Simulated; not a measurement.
## Run report: WH₂O₂F₅, molecular dynamics (part 1 of 3)

WH₂O₂F₅, multiplicity 2, computed with UKS PBE/def2-SVP.

It belongs to a series of runs on one base structure; here: dynamics from the highest image of the converged band. Figures and captions count atoms from 1; the log counts them from 0 in places.

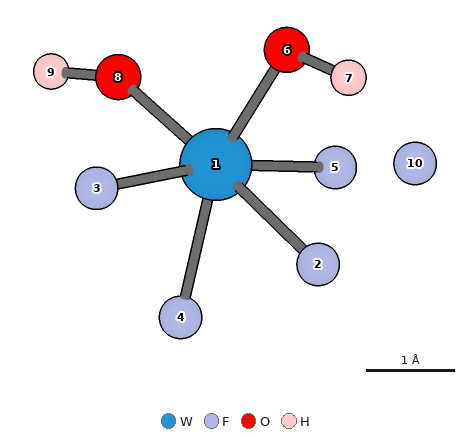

**Figure 1.** The starting structure (ball-and-stick view, seen at a tilt; atoms are numbered from 1 in the order of the input). Sticks mark near contacts.

Input file
```yaml
crystal:
  periodic: [false, false, false]
  atoms:
    - { symbol: W, position_ang: [0.073702, 0.110118, -0.055296] }
    - { symbol: F, position_ang: [0.049115, 0.426974, 1.934423] }
    - { symbol: F, position_ang: [1.940994, 0.304249, 0.039262] }
    - { symbol: F, position_ang: [0.018625, 1.995944, 0.061202] }
    - { symbol: F, position_ang: [-1.801503, 0.199301, -0.031705] }
    - { symbol: O, position_ang: [0.105865, -1.622062, 0.525283] }
    - { symbol: H, position_ang: [0.07969, -1.766015, 1.564348] }
    - { symbol: O, position_ang: [0.129352, -0.12464, -1.884785] }
    - { symbol: H, position_ang: [0.285334, 0.226921, -2.777875] }
    - { symbol: F, position_ang: [0.028226, -1.325492, 2.920344] }
magnetization:
  spin_polarized: true
  initial_magnetization: 1
basis:
  gaussian: { orbitals: def2-SVP }
hamiltonian:
  xc: pbe
md:
  timestep: 0.5
  n_steps: 200
  ensemble: nve
  temperature: 100.0
  initial_velocities: maxwell_boltzmann
  seed: 6603
```

Launch command:
```bash
dft run input.yaml --threads 4 --pin off --max-ram 5120MiB --backend cpu --events-out ev --progress --plain --runs-dir out
```

What the program printed
```
Engine: dft, aarch64-unknown-linux-gnu
Functional definition: PBE
  parameter kappa = 0.804
  parameter beta = 0.06672455060314922
  exchange = pbe_x(kappa = kappa, mu = beta*pi^2/3)
  correlation = pbe_c(beta = beta)
1449 factors; their error is unknown
mean field evaluation 1: about -19492.8927 eV, gradient 7.4e1 eV
mean field evaluation 2: about -19201.1757 eV, gradient 2.4e2 eV
mean field evaluation 4: about -19507.6752 eV, gradient 3.4e1 eV
mean field evaluation 8: about -19512.0648 eV, gradient 3.3e0 eV
mean field evaluation 16: about -19512.0319 eV, gradient 7.5e-2 eV
mean field evaluation 32: about -19509.5195 eV, gradient 6.5e0 eV
mean field -19512.03192727 eV, -717.0539475969 hartree, gradient 7.1e-5 eV, S^2 0.751836; 4 other end points of the search recorded, 0 dependent functions left out
the calculation of the forces begins
reference -19512.03200010 eV, -717.0539502735 hartree; 39, 38 occupied and 101, 102 virtual orbitals, 1449 factors
md step     0: t =     0.00 fs  T =   100.0 K  F+E_penalty+E_count = -19512.03192727 eV  E_kin = 0.103408 eV  conserved = -19511.92851927 eV  (120 SCF iters)
these checks for a lower state are left out or cut short: starts, cluster_reference, orbital_swaps, neighbouring_geometries, increment
1449 factors; their error is unknown
mean field -19512.03168973 eV, -717.0539388676 hartree, gradient 1.7e-5 eV, S^2 0.751838; 0 other end points of the search recorded, 0 dependent functions left out
the calculation of the forces begins
reference -19512.03176255 eV, -717.0539415437 hartree; 39, 38 occupied and 101, 102 virtual orbitals, 1449 factors
md step     1: t =     0.50 fs  T =    99.8 K  F+E_penalty+E_count = -19512.03168973 eV  E_kin = 0.103171 eV  conserved = -19511.92851887 eV  (39 SCF iters)
[... from here on the SCF iterations and repeated set-up lines of each step are left out, up to the last step ...]
md step     2: t =     1.00 fs  T =    99.2 K  F+E_penalty+E_count = -19512.03105656 eV  E_kin = 0.102539 eV  conserved = -19511.92851737 eV  (40 SCF iters)
md step     3: t =     1.50 fs  T =    98.2 K  F+E_penalty+E_count = -19512.03005180 eV  E_kin = 0.101537 eV  conserved = -19511.92851514 eV  (40 SCF iters)
md step     4: t =     2.00 fs  T =    96.9 K  F+E_penalty+E_count = -19512.02871197 eV  E_kin = 0.100200 eV  conserved = -19511.92851236 eV  (40 SCF iters)
md step     5: t =     2.50 fs  T =    95.3 K  F+E_penalty+E_count = -19512.02708100 eV  E_kin = 0.098571 eV  conserved = -19511.92850972 eV  (39 SCF iters)
md step     6: t =     3.00 fs  T =    93.5 K  F+E_penalty+E_count = -19512.02520258 eV  E_kin = 0.096695 eV  conserved = -19511.92850733 eV  (39 SCF iters)
md step     7: t =     3.50 fs  T =    91.5 K  F+E_penalty+E_count = -19512.02311499 eV  E_kin = 0.094609 eV  conserved = -19511.92850551 eV  (40 SCF iters)
md step     8: t =     4.00 fs  T =    89.3 K  F+E_penalty+E_count = -19512.02084722 eV  E_kin = 0.092343 eV  conserved = -19511.92850427 eV  (39 SCF iters)
md step     9: t =     4.50 fs  T =    87.0 K  F+E_penalty+E_count = -19512.01841876 eV  E_kin = 0.089915 eV  conserved = -19511.92850345 eV  (39 SCF iters)
md step    10: t =     5.00 fs  T =    84.5 K  F+E_penalty+E_count = -19512.01584232 eV  E_kin = 0.087340 eV  conserved = -19511.92850268 eV  (40 SCF iters)
md step    11: t =     5.50 fs  T =    81.8 K  F+E_penalty+E_count = -19512.01312882 eV  E_kin = 0.084627 eV  conserved = -19511.92850177 eV  (40 SCF iters)
md step    12: t =     6.00 fs  T =    79.1 K  F+E_penalty+E_count = -19512.01029227 eV  E_kin = 0.081792 eV  conserved = -19511.92850039 eV  (40 SCF iters)
md step    13: t =     6.50 fs  T =    76.3 K  F+E_penalty+E_count = -19512.00735420 eV  E_kin = 0.078856 eV  conserved = -19511.92849843 eV  (40 SCF iters)
md step    14: t =     7.00 fs  T =    73.4 K  F+E_penalty+E_count = -19512.00434571 eV  E_kin = 0.075850 eV  conserved = -19511.92849590 eV  (40 SCF iters)
md step    15: t =     7.50 fs  T =    70.4 K  F+E_penalty+E_count = -19512.00130737 eV  E_kin = 0.072814 eV  conserved = -19511.92849304 eV  (40 SCF iters)
md step    16: t =     8.00 fs  T =    67.5 K  F+E_penalty+E_count = -19511.99828661 eV  E_kin = 0.069797 eV  conserved = -19511.92848985 eV  (40 SCF iters)
md step    17: t =     8.50 fs  T =    64.6 K  F+E_penalty+E_count = -19511.99533479 eV  E_kin = 0.066848 eV  conserved = -19511.92848671 eV  (40 SCF iters)
md step    18: t =     9.00 fs  T =    61.9 K  F+E_penalty+E_count = -19511.99250243 eV  E_kin = 0.064019 eV  conserved = -19511.92848390 eV  (40 SCF iters)
md step    19: t =     9.50 fs  T =    59.3 K  F+E_penalty+E_count = -19511.98983490 eV  E_kin = 0.061353 eV  conserved = -19511.92848168 eV  (39 SCF iters)
md step    20: t =    10.00 fs  T =    56.9 K  F+E_penalty+E_count = -19511.98736834 eV  E_kin = 0.058888 eV  conserved = -19511.92848018 eV  (40 SCF iters)
md step    21: t =    10.50 fs  T =    54.8 K  F+E_penalty+E_count = -19511.98512679 eV  E_kin = 0.056647 eV  conserved = -19511.92847972 eV  (41 SCF iters)
md step    22: t =    11.00 fs  T =    52.8 K  F+E_penalty+E_count = -19511.98311986 eV  E_kin = 0.054640 eV  conserved = -19511.92847999 eV  (41 SCF iters)
md step    23: t =    11.50 fs  T =    51.1 K  F+E_penalty+E_count = -19511.98134383 eV  E_kin = 0.052863 eV  conserved = -19511.92848096 eV  (40 SCF iters)
md step    24: t =    12.00 fs  T =    49.6 K  F+E_penalty+E_count = -19511.97978369 eV  E_kin = 0.051301 eV  conserved = -19511.92848235 eV  (41 SCF iters)
md step    25: t =    12.50 fs  T =    48.3 K  F+E_penalty+E_count = -19511.97841763 eV  E_kin = 0.049934 eV  conserved = -19511.92848379 eV  (41 SCF iters)
md step    26: t =    13.00 fs  T =    47.1 K  F+E_penalty+E_count = -19511.97722246 eV  E_kin = 0.048737 eV  conserved = -19511.92848498 eV  (41 SCF iters)
md step    27: t =    13.50 fs  T =    46.1 K  F+E_penalty+E_count = -19511.97617900 eV  E_kin = 0.047693 eV  conserved = -19511.92848563 eV  (41 SCF iters)
md step    28: t =    14.00 fs  T =    45.2 K  F+E_penalty+E_count = -19511.97527607 eV  E_kin = 0.046790 eV  conserved = -19511.92848570 eV  (41 SCF iters)
md step    29: t =    14.50 fs  T =    44.5 K  F+E_penalty+E_count = -19511.97451174 eV  E_kin = 0.046026 eV  conserved = -19511.92848528 eV  (41 SCF iters)
md step    30: t =    15.00 fs  T =    43.9 K  F+E_penalty+E_count = -19511.97389182 eV  E_kin = 0.045407 eV  conserved = -19511.92848466 eV  (41 SCF iters)
md step    31: t =    15.50 fs  T =    43.5 K  F+E_penalty+E_count = -19511.97342553 eV  E_kin = 0.044941 eV  conserved = -19511.92848419 eV  (41 SCF iters)
md step    32: t =    16.00 fs  T =    43.2 K  F+E_penalty+E_count = -19511.97311986 eV  E_kin = 0.044636 eV  conserved = -19511.92848421 eV  (41 SCF iters)
md step    33: t =    16.50 fs  T =    43.0 K  F+E_penalty+E_count = -19511.97297390 eV  E_kin = 0.044489 eV  conserved = -19511.92848475 eV  (41 SCF iters)
md step    34: t =    17.00 fs  T =    43.0 K  F+E_penalty+E_count = -19511.97297613 eV  E_kin = 0.044490 eV  conserved = -19511.92848625 eV  (41 SCF iters)
md step    35: t =    17.50 fs  T =    43.1 K  F+E_penalty+E_count = -19511.97310252 eV  E_kin = 0.044614 eV  conserved = -19511.92848836 eV  (41 SCF iters)
md step    36: t =    18.00 fs  T =    43.4 K  F+E_penalty+E_count = -19511.97331970 eV  E_kin = 0.044829 eV  conserved = -19511.92849079 eV  (41 SCF iters)
md step    37: t =    18.50 fs  T =    43.6 K  F+E_penalty+E_count = -19511.97358912 eV  E_kin = 0.045096 eV  conserved = -19511.92849323 eV  (41 SCF iters)
md step    38: t =    19.00 fs  T =    43.9 K  F+E_penalty+E_count = -19511.97387226 eV  E_kin = 0.045377 eV  conserved = -19511.92849552 eV  (41 SCF iters)
md step    39: t =    19.50 fs  T =    44.1 K  F+E_penalty+E_count = -19511.97413459 eV  E_kin = 0.045637 eV  conserved = -19511.92849729 eV  (41 SCF iters)
md step    40: t =    20.00 fs  T =    44.3 K  F+E_penalty+E_count = -19511.97434902 eV  E_kin = 0.045851 eV  conserved = -19511.92849845 eV  (41 SCF iters)
md step    41: t =    20.50 fs  T =    44.5 K  F+E_penalty+E_count = -19511.97449715 eV  E_kin = 0.045998 eV  conserved = -19511.92849906 eV  (42 SCF iters)
md step    42: t =    21.00 fs  T =    44.6 K  F+E_penalty+E_count = -19511.97456912 eV  E_kin = 0.046070 eV  conserved = -19511.92849918 eV  (40 SCF iters)
md step    43: t =    21.50 fs  T =    44.5 K  F+E_penalty+E_count = -19511.97456291 eV  E_kin = 0.046064 eV  conserved = -19511.92849891 eV  (41 SCF iters)
md step    44: t =    22.00 fs  T =    44.5 K  F+E_penalty+E_count = -19511.97448294 eV  E_kin = 0.045985 eV  conserved = -19511.92849820 eV  (41 SCF iters)
md step    45: t =    22.50 fs  T =    44.3 K  F+E_penalty+E_count = -19511.97433896 eV  E_kin = 0.045842 eV  conserved = -19511.92849742 eV  (41 SCF iters)
md step    46: t =    23.00 fs  T =    44.1 K  F+E_penalty+E_count = -19511.97414309 eV  E_kin = 0.045646 eV  conserved = -19511.92849665 eV  (41 SCF iters)
md step    47: t =    23.50 fs  T =    43.9 K  F+E_penalty+E_count = -19511.97390750 eV  E_kin = 0.045411 eV  conserved = -19511.92849614 eV  (41 SCF iters)
md step    48: t =    24.00 fs  T =    43.7 K  F+E_penalty+E_count = -19511.97364088 eV  E_kin = 0.045145 eV  conserved = -19511.92849608 eV  (41 SCF iters)
md step    49: t =    24.50 fs  T =    43.4 K  F+E_penalty+E_count = -19511.97334542 eV  E_kin = 0.044849 eV  conserved = -19511.92849645 eV  (42 SCF iters)
md step    50: t =    25.00 fs  T =    43.1 K  F+E_penalty+E_count = -19511.97301538 eV  E_kin = 0.044518 eV  conserved = -19511.92849731 eV  (42 SCF iters)
md step    51: t =    25.50 fs  T =    42.7 K  F+E_penalty+E_count = -19511.97263726 eV  E_kin = 0.044139 eV  conserved = -19511.92849848 eV  (41 SCF iters)
md step    52: t =    26.00 fs  T =    42.3 K  F+E_penalty+E_count = -19511.97219287 eV  E_kin = 0.043693 eV  conserved = -19511.92849962 eV  (41 SCF iters)
md step    53: t =    26.50 fs  T =    41.7 K  F+E_penalty+E_count = -19511.97166437 eV  E_kin = 0.043164 eV  conserved = -19511.92850037 eV  (41 SCF iters)
md step    54: t =    27.00 fs  T =    41.1 K  F+E_penalty+E_count = -19511.97104014 eV  E_kin = 0.042540 eV  conserved = -19511.92850050 eV  (41 SCF iters)
md step    55: t =    27.50 fs  T =    40.4 K  F+E_penalty+E_count = -19511.97031923 eV  E_kin = 0.041819 eV  conserved = -19511.92849975 eV  (42 SCF iters)
md step    56: t =    28.00 fs  T =    39.7 K  F+E_penalty+E_count = -19511.96951378 eV  E_kin = 0.041016 eV  conserved = -19511.92849810 eV  (42 SCF iters)
md step    57: t =    28.50 fs  T =    38.8 K  F+E_penalty+E_count = -19511.96864830 eV  E_kin = 0.040152 eV  conserved = -19511.92849618 eV  (149 SCF iters)
md step    58: t =    29.00 fs  T =    38.0 K  F+E_penalty+E_count = -19511.96775442 eV  E_kin = 0.039260 eV  conserved = -19511.92849406 eV  (41 SCF iters)
md step    59: t =    29.50 fs  T =    37.1 K  F+E_penalty+E_count = -19511.96686600 eV  E_kin = 0.038374 eV  conserved = -19511.92849218 eV  (42 SCF iters)
md step    60: t =    30.00 fs  T =    36.3 K  F+E_penalty+E_count = -19511.96601273 eV  E_kin = 0.037522 eV  conserved = -19511.92849087 eV  (40 SCF iters)
md step    61: t =    30.50 fs  T =    35.5 K  F+E_penalty+E_count = -19511.96521558 eV  E_kin = 0.036725 eV  conserved = -19511.92849024 eV  (41 SCF iters)
md step    62: t =    31.00 fs  T =    34.8 K  F+E_penalty+E_count = -19511.96448479 eV  E_kin = 0.035995 eV  conserved = -19511.92849025 eV  (42 SCF iters)
md step    63: t =    31.50 fs  T =    34.2 K  F+E_penalty+E_count = -19511.96382034 eV  E_kin = 0.035330 eV  conserved = -19511.92849076 eV  (42 SCF iters)
md step    64: t =    32.00 fs  T =    33.6 K  F+E_penalty+E_count = -19511.96321433 eV  E_kin = 0.034723 eV  conserved = -19511.92849145 eV  (42 SCF iters)
md step    65: t =    32.50 fs  T =    33.0 K  F+E_penalty+E_count = -19511.96265494 eV  E_kin = 0.034163 eV  conserved = -19511.92849228 eV  (42 SCF iters)
md step    66: t =    33.00 fs  T =    32.5 K  F+E_penalty+E_count = -19511.96212965 eV  E_kin = 0.033637 eV  conserved = -19511.92849290 eV  (41 SCF iters)
md step    67: t =    33.50 fs  T =    32.0 K  F+E_penalty+E_count = -19511.96162907 eV  E_kin = 0.033136 eV  conserved = -19511.92849317 eV  (42 SCF iters)
md step    68: t =    34.00 fs  T =    31.6 K  F+E_penalty+E_count = -19511.96114967 eV  E_kin = 0.032657 eV  conserved = -19511.92849298 eV  (42 SCF iters)
md step    69: t =    34.50 fs  T =    31.1 K  F+E_penalty+E_count = -19511.96069576 eV  E_kin = 0.032204 eV  conserved = -19511.92849218 eV  (42 SCF iters)
md step    70: t =    35.00 fs  T =    30.7 K  F+E_penalty+E_count = -19511.96028077 eV  E_kin = 0.031790 eV  conserved = -19511.92849083 eV  (42 SCF iters)
md step    71: t =    35.50 fs  T =    30.4 K  F+E_penalty+E_count = -19511.95992669 eV  E_kin = 0.031438 eV  conserved = -19511.92848909 eV  (42 SCF iters)
md step    72: t =    36.00 fs  T =    30.1 K  F+E_penalty+E_count = -19511.95966145 eV  E_kin = 0.031174 eV  conserved = -19511.92848720 eV  (42 SCF iters)
md step    73: t =    36.50 fs  T =    30.0 K  F+E_penalty+E_count = -19511.95951446 eV  E_kin = 0.031029 eV  conserved = -19511.92848566 eV  (42 SCF iters)
md step    74: t =    37.00 fs  T =    30.0 K  F+E_penalty+E_count = -19511.95951003 eV  E_kin = 0.031025 eV  conserved = -19511.92848483 eV  (42 SCF iters)
md step    75: t =    37.50 fs  T =    30.1 K  F+E_penalty+E_count = -19511.95966141 eV  E_kin = 0.031176 eV  conserved = -19511.92848492 eV  (42 SCF iters)
md step    76: t =    38.00 fs  T =    30.4 K  F+E_penalty+E_count = -19511.95996684 eV  E_kin = 0.031481 eV  conserved = -19511.92848602 eV  (42 SCF iters)
md step    77: t =    38.50 fs  T =    30.9 K  F+E_penalty+E_count = -19511.96040903 eV  E_kin = 0.031921 eV  conserved = -19511.92848786 eV  (42 SCF iters)
md step    78: t =    39.00 fs  T =    31.4 K  F+E_penalty+E_count = -19511.96095916 eV  E_kin = 0.032469 eV  conserved = -19511.92848995 eV  (42 SCF iters)
md step    79: t =    39.50 fs  T =    32.0 K  F+E_penalty+E_count = -19511.96158427 eV  E_kin = 0.033093 eV  conserved = -19511.92849175 eV  (42 SCF iters)
md step    80: t =    40.00 fs  T =    32.7 K  F+E_penalty+E_count = -19511.96225583 eV  E_kin = 0.033763 eV  conserved = -19511.92849278 eV  (40 SCF iters)
md step    81: t =    40.50 fs  T =    33.3 K  F+E_penalty+E_count = -19511.96295722 eV  E_kin = 0.034464 eV  conserved = -19511.92849280 eV  (40 SCF iters)
md step    82: t =    41.00 fs  T =    34.0 K  F+E_penalty+E_count = -19511.96368759 eV  E_kin = 0.035196 eV  conserved = -19511.92849195 eV  (40 SCF iters)
md step    83: t =    41.50 fs  T =    34.8 K  F+E_penalty+E_count = -19511.96446064 eV  E_kin = 0.035970 eV  conserved = -19511.92849035 eV  (40 SCF iters)
md step    84: t =    42.00 fs  T =    35.6 K  F+E_penalty+E_count = -19511.96530006 eV  E_kin = 0.036811 eV  conserved = -19511.92848883 eV  (40 SCF iters)
md step    85: t =    42.50 fs  T =    36.5 K  F+E_penalty+E_count = -19511.96623025 eV  E_kin = 0.037743 eV  conserved = -19511.92848774 eV  (41 SCF iters)
md step    86: t =    43.00 fs  T =    37.5 K  F+E_penalty+E_count = -19511.96726847 eV  E_kin = 0.038781 eV  conserved = -19511.92848745 eV  (41 SCF iters)
md step    87: t =    43.50 fs  T =    38.6 K  F+E_penalty+E_count = -19511.96841841 eV  E_kin = 0.039930 eV  conserved = -19511.92848826 eV  (39 SCF iters)
md step    88: t =    44.00 fs  T =    39.8 K  F+E_penalty+E_count = -19511.96966726 eV  E_kin = 0.041177 eV  conserved = -19511.92849001 eV  (40 SCF iters)
md step    89: t =    44.50 fs  T =    41.1 K  F+E_penalty+E_count = -19511.97098765 eV  E_kin = 0.042495 eV  conserved = -19511.92849232 eV  (41 SCF iters)
md step    90: t =    45.00 fs  T =    42.4 K  F+E_penalty+E_count = -19511.97234299 eV  E_kin = 0.043848 eV  conserved = -19511.92849482 eV  (41 SCF iters)
md step    91: t =    45.50 fs  T =    43.7 K  F+E_penalty+E_count = -19511.97369419 eV  E_kin = 0.045197 eV  conserved = -19511.92849702 eV  (41 SCF iters)
md step    92: t =    46.00 fs  T =    45.0 K  F+E_penalty+E_count = -19511.97500671 eV  E_kin = 0.046508 eV  conserved = -19511.92849861 eV  (41 SCF iters)
md step    93: t =    46.50 fs  T =    46.2 K  F+E_penalty+E_count = -19511.97625568 eV  E_kin = 0.047756 eV  conserved = -19511.92849941 eV  (40 SCF iters)
md step    94: t =    47.00 fs  T =    47.3 K  F+E_penalty+E_count = -19511.97742852 eV  E_kin = 0.048929 eV  conserved = -19511.92849944 eV  (41 SCF iters)
md step    95: t =    47.50 fs  T =    48.4 K  F+E_penalty+E_count = -19511.97852470 eV  E_kin = 0.050026 eV  conserved = -19511.92849886 eV  (41 SCF iters)
md step    96: t =    48.00 fs  T =    49.4 K  F+E_penalty+E_count = -19511.97955306 eV  E_kin = 0.051055 eV  conserved = -19511.92849795 eV  (40 SCF iters)
md step    97: t =    48.50 fs  T =    50.3 K  F+E_penalty+E_count = -19511.98052738 eV  E_kin = 0.052030 eV  conserved = -19511.92849705 eV  (39 SCF iters)
md step    98: t =    49.00 fs  T =    51.2 K  F+E_penalty+E_count = -19511.98146127 eV  E_kin = 0.052965 eV  conserved = -19511.92849647 eV  (40 SCF iters)
md step    99: t =    49.50 fs  T =    52.1 K  F+E_penalty+E_count = -19511.98236325 eV  E_kin = 0.053867 eV  conserved = -19511.92849645 eV  (40 SCF iters)
md step   100: t =    50.00 fs  T =    52.9 K  F+E_penalty+E_count = -19511.98323315 eV  E_kin = 0.054736 eV  conserved = -19511.92849708 eV  (41 SCF iters)
md step   101: t =    50.50 fs  T =    53.7 K  F+E_penalty+E_count = -19511.98406049 eV  E_kin = 0.055562 eV  conserved = -19511.92849832 eV  (41 SCF iters)
md step   102: t =    51.00 fs  T =    54.5 K  F+E_penalty+E_count = -19511.98482529 eV  E_kin = 0.056325 eV  conserved = -19511.92849997 eV  (41 SCF iters)
md step   103: t =    51.50 fs  T =    55.1 K  F+E_penalty+E_count = -19511.98550129 eV  E_kin = 0.057000 eV  conserved = -19511.92850177 eV  (41 SCF iters)
md step   104: t =    52.00 fs  T =    55.7 K  F+E_penalty+E_count = -19511.98606090 eV  E_kin = 0.057558 eV  conserved = -19511.92850330 eV  (40 SCF iters)
md step   105: t =    52.50 fs  T =    56.1 K  F+E_penalty+E_count = -19511.98648105 eV  E_kin = 0.057977 eV  conserved = -19511.92850413 eV  (40 SCF iters)
md step   106: t =    53.00 fs  T =    56.3 K  F+E_penalty+E_count = -19511.98674890 eV  E_kin = 0.058245 eV  conserved = -19511.92850409 eV  (40 SCF iters)
```

Run time: the PBE/def2-SVP dynamics run behind this (10 atoms in its input) took 11 min (wall time) on 4 threads of Arm Neoverse V2, with a peak memory of 0.3 GiB. The host was shared, so the time is rough. The program was a development build.
